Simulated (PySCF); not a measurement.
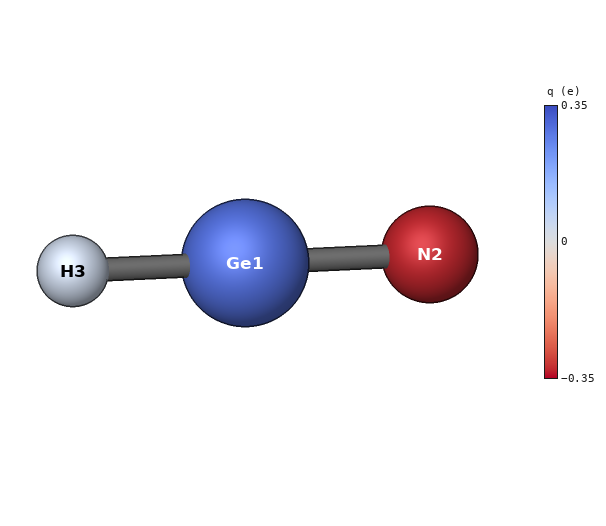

Atoms are coloured by their atomic polar tensor charges. The computed structure is the end point of a PBE0/def2-TZVP optimisation. Method: RKS-based PBE0, Ge def2-TZVP, N def2-TZVP, H def2-TZVP; non-relativistic; density fitting (PySCF 2.14.0).

List the atomic polar tensor charges.

| atom | value (e) |
| --- | --- |
| Ge1 | 0.29 |
| N2 | −0.33 |
| H3 | 0.04 |

Run time: the PySCF run behind this (3 atoms in its input) took 6.4 s on 4 threads (processor not recorded).
